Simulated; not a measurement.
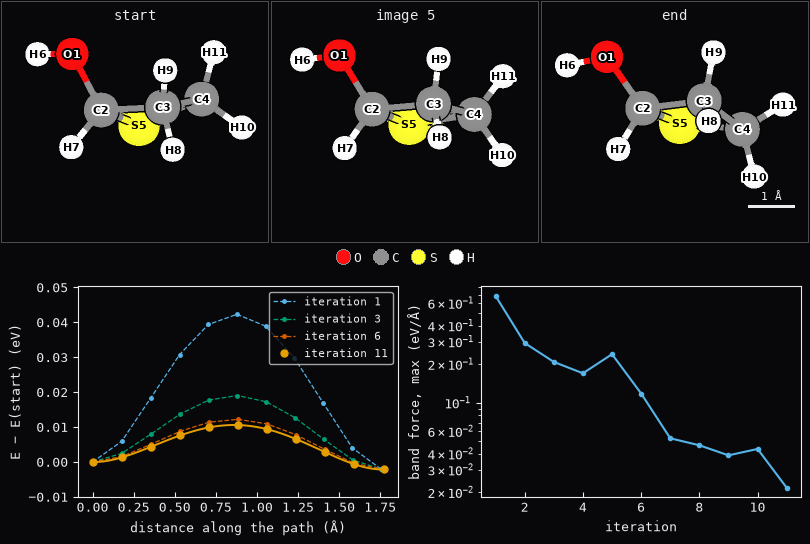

NEB run on C3H6OS. Images are numbered from 0 (start) to 10 (end). The plot follows the band through its iterations. The picture is a ball-and-stick view, seen from a free direction.

All numbers below come from RKS B3LYP-D4/6-31G* in the program.

Input
```yaml
crystal:
  periodic: [false, false, false]
  atoms:
    - { symbol: O, position_ang: [-1.636475, 0.578485, -0.700802] }
    - { symbol: C, position_ang: [-0.319169, 0.849512, -0.311547] }
    - { symbol: C, position_ang: [0.552504, -0.394099, -0.547289] }
    - { symbol: C, position_ang: [0.572601, -0.893672, 0.910736] }
    - { symbol: S, position_ang: [-0.000663, 0.759538, 1.541613] }
    - { symbol: H, position_ang: [-2.203284, 1.304585, -0.395762] }
    - { symbol: H, position_ang: [0.045204, 1.791884, -0.736911] }
    - { symbol: H, position_ang: [1.553168, -0.106468, -0.881929] }
    - { symbol: H, position_ang: [0.116055, -1.081489, -1.278953] }
    - { symbol: H, position_ang: [1.547834, -1.190959, 1.30141] }
    - { symbol: H, position_ang: [-0.162174, -1.674316, 1.119834] }
basis:
  gaussian: { orbitals: "6-31G*" }
hamiltonian:
  xc: b3lyp
  dispersion: d4
neb:
  order_check: false
  images: 9
  f_tol: 0.03
  max_iterations: 29
  initial_path: idpp
  optimiser: lbfgs
  climbing: immediate
  final_atoms:
    - { symbol: O, position_ang: [-1.55065635, 0.88239563, -0.98438888] }
    - { symbol: C, position_ang: [-0.3979152, 0.78313267, -0.21060865] }
    - { symbol: C, position_ang: [0.3969644, -0.48895015, -0.52349053] }
    - { symbol: C, position_ang: [0.72099785, -0.87960326, 0.93157988] }
    - { symbol: S, position_ang: [-0.5806875, 0.26171124, 1.60260773] }
    - { symbol: H, position_ang: [-1.96690057, 1.74358103, -0.82291863] }
    - { symbol: H, position_ang: [0.19741443, 1.70359222, -0.25232099] }
    - { symbol: H, position_ang: [1.2562284, -0.35175028, -1.1893287] }
    - { symbol: H, position_ang: [-0.28929557, -1.2084808, -0.97831563] }
    - { symbol: H, position_ang: [1.71857696, -0.57461326, 1.25687373] }
    - { symbol: H, position_ang: [0.56087415, -1.92801405, 1.19071067] }
```

Command:
```bash
dft run input.yaml --threads 1 --pin off --max-ram 2048MiB --backend cpu --events-out ev --progress --plain --runs-dir out
```

Judge this run.

The run is converged, with reservations. The band converged in 11 iterations. The largest component of the band force went from 0.68 to 0.022 eV/Å. The climbing image converged on the top of the path. Its curvatures weren't checked. So low a barrier is close to what the force threshold can resolve. The first iteration put the highest image at 0.042 eV. The highest point, image 5, lies 0.011 eV above the start and 0.013 eV above the end; the end is at −0.002 eV relative to the start.

Time and hardware: the B3LYP-D4/6-31G* path search behind this (11 atoms in its input) took 6.2 min of wall time on one thread of Intel Xeon Platinum 8375C (Ice Lake), with a peak memory of 0.22 GiB. The host was shared with other jobs. The program was a development build.
